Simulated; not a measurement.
**CH₇FSi₂: frequency calculation**

- system: CH₇FSi₂, SMILES F[SiH2]C[SiH3]
- method: HF/6-31G*, RHF

The geometry was optimised with HF/6-31G*. Figures and captions count atoms from 1; the log counts them from 0 in places.

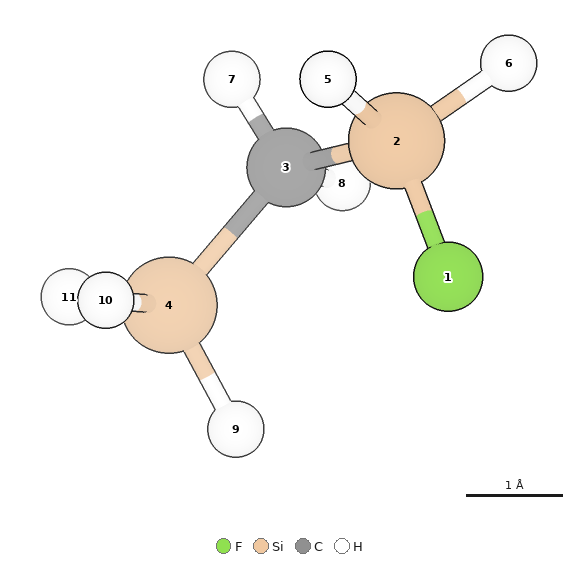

Fig. 1: The input geometry (ball-and-stick view, seen at a tilt; atoms are numbered from 1 in the order of the input).

**Input file**
```yaml
crystal:
  periodic: [false, false, false]
  atoms:
    - {symbol: F, position_ang: [-1.540675, 1.701015, -0.010039]}
    - {symbol: Si, position_ang: [-0.045706, 1.523886, 0.533052]}
    - {symbol: C, position_ang: [0.367242, -0.298991, 0.597245]}
    - {symbol: Si, position_ang: [-0.195483, -1.325937, -0.891562]}
    - {symbol: H, position_ang: [0.855672, 2.228933, -0.392473]}
    - {symbol: H, position_ang: [0.020456, 2.145984, 1.865345]}
    - {symbol: H, position_ang: [1.448989, -0.393074, 0.692797]}
    - {symbol: H, position_ang: [-0.059491, -0.738417, 1.497157]}
    - {symbol: H, position_ang: [-1.656582, -1.520322, -0.864667]}
    - {symbol: H, position_ang: [0.173026, -0.645273, -2.149855]}
    - {symbol: H, position_ang: [0.457853, -2.650804, -0.868900]}
basis:
  gaussian: {orbitals: "6-31G*"}
hamiltonian: {xc: hf}
total_charge: 0
phonons: {temperatures: {t_min: 298.15, t_max: 298.15, t_step: 1}}
magnetization: {spin_polarized: false}
```

Run as:
```bash
dft run molecule.yaml --threads 1 --pin off --max-ram 3480MiB --events-out events.jsonl --progress --plain --runs-dir runs
```

**What the program printed**
```
Functional definition: HF
  name "HF"
  exchange = exact_x
  correlation = 0
887 factors; integrals over basis functions are off by at most 7.0e-4 eV
mean field evaluation 1: about -19570.2067 eV, gradient 3.0e1 eV
mean field evaluation 2: about -19570.2754 eV, gradient 3.1e1 eV
mean field evaluation 4: about -19572.5706 eV, gradient 2.9e0 eV
mean field evaluation 8: about -19572.6021 eV, gradient 1.6e-1 eV
mean field -19572.60224273 eV, -719.2798656341 hartree, gradient 1.8e-5 eV, S^2 0.000000; 0 other end points of the search recorded, 0 dependent functions left out
the calculation of the forces begins
reference -19572.60224273 eV, -719.2798656341 hartree; 25, 25 occupied and 57, 57 virtual orbitals, 887 factors
these checks for a lower state are left out or cut short: stability, starts, cluster_reference, orbital_swaps, neighbouring_geometries, increment
887 factors; integrals over basis functions are off by at most 7.0e-4 eV
mean field evaluation 16: about -19572.6021 eV, gradient 1.9e-4 eV
mean field -19572.60213867 eV, -719.2798618099 hartree, gradient 2.5e-6 eV, S^2 0.000000; 0 other end points of the search recorded, 0 dependent functions left out
[... from here on the field's lines of each further geometry are left out, up to the last ...]
the calculation of the forces begins
reference -19572.60223521 eV, -719.2798653578 hartree; 25, 25 occupied and 57, 57 virtual orbitals, 887 factors
these checks for a lower state are left out or cut short: stability, starts, cluster_reference, orbital_swaps, neighbouring_geometries, increment
887 factors; integrals over basis functions are off by at most 7.0e-4 eV
mean field -19572.60223476 eV, -719.2798653413 hartree, gradient 2.1e-6 eV, S^2 0.000000; 0 other end points of the search recorded, 0 dependent functions left out
the calculation of the forces begins
reference -19572.60223476 eV, -719.2798653413 hartree; 25, 25 occupied and 57, 57 virtual orbitals, 887 factors
Total energy: -19572.60224273 eV, -719.2798656341 hartree
Atom 0 at    -1.540675     1.701015    -0.010039 Å, force    -0.000064     0.000008    -0.000207 eV/Å
Atom 1 at    -0.045706     1.523886     0.533052 Å, force     0.000906    -0.000541     0.000848 eV/Å
Atom 2 at     0.367242    -0.298991     0.597245 Å, force    -0.000929     0.001244    -0.000712 eV/Å
Atom 3 at    -0.195483    -1.325937    -0.891562 Å, force    -0.000568    -0.001182     0.000719 eV/Å
Atom 4 at     0.855672     2.228933    -0.392473 Å, force     0.000004     0.000682    -0.000312 eV/Å
Atom 5 at     0.020456     2.145984     1.865345 Å, force    -0.000446     0.000050     0.000126 eV/Å
Atom 6 at     1.448989    -0.393074     0.692797 Å, force     0.000567    -0.000063    -0.000284 eV/Å
Atom 7 at    -0.059491    -0.738417     1.497157 Å, force    -0.000032    -0.000615    -0.000471 eV/Å
Atom 8 at    -1.656582    -1.520322    -0.864667 Å, force    -0.000032     0.000220     0.000344 eV/Å
Atom 9 at     0.173026    -0.645273    -2.149855 Å, force     0.000611     0.000344    -0.000141 eV/Å
Atom 10 at     0.457853    -2.650804    -0.868900 Å, force    -0.000018    -0.000146     0.000090 eV/Å
Dipole moment:     0.334457    -0.118385     0.212463 e Å
Vibrations: 56.61 133.99 142.00 308.32 523.80 581.23 614.42 757.45 802.00 808.95 886.15 925.99 1006.83 1042.29 1048.38 1053.36 1071.65 1138.60 1221.74 1554.50 2366.89 2373.36 2390.69 2404.76 2412.81 3184.60 3231.21 cm⁻¹, zero-point energy 2.110370 eV
```

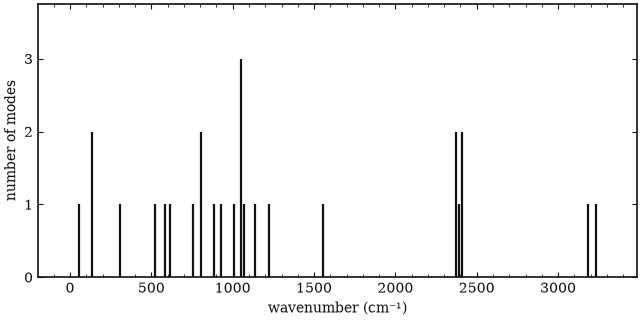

Fig. 2: Harmonic vibrational wavenumbers from the force constants; neighbouring modes closer than 14 cm⁻¹ are counted in one stick. 27 modes from 57 to 3231 cm⁻¹, none imaginary.

**Results in brief**

```json
{"quantity": "outcome", "value": "converged"}
{"quantity": "total energy", "value": "−719.279866 hartree"}
{"quantity": "basis functions", "value": "82"}
{"quantity": "largest force", "value": "0.002 eV/Å"}
{"quantity": "zero-point energy", "value": "0.077555 hartree"}
{"quantity": "dipole moment", "value": "1.99 D"}
{"quantity": "wavenumbers, lowest and highest", "value": "57 and 3231 cm⁻¹"}
{"quantity": "hardware", "value": "1 thread of Arm Neoverse V2, 24 GiB of memory available, shared host"}
{"quantity": "wall time", "value": "76 s"}
{"quantity": "peak memory", "value": "0.15 GiB"}
```
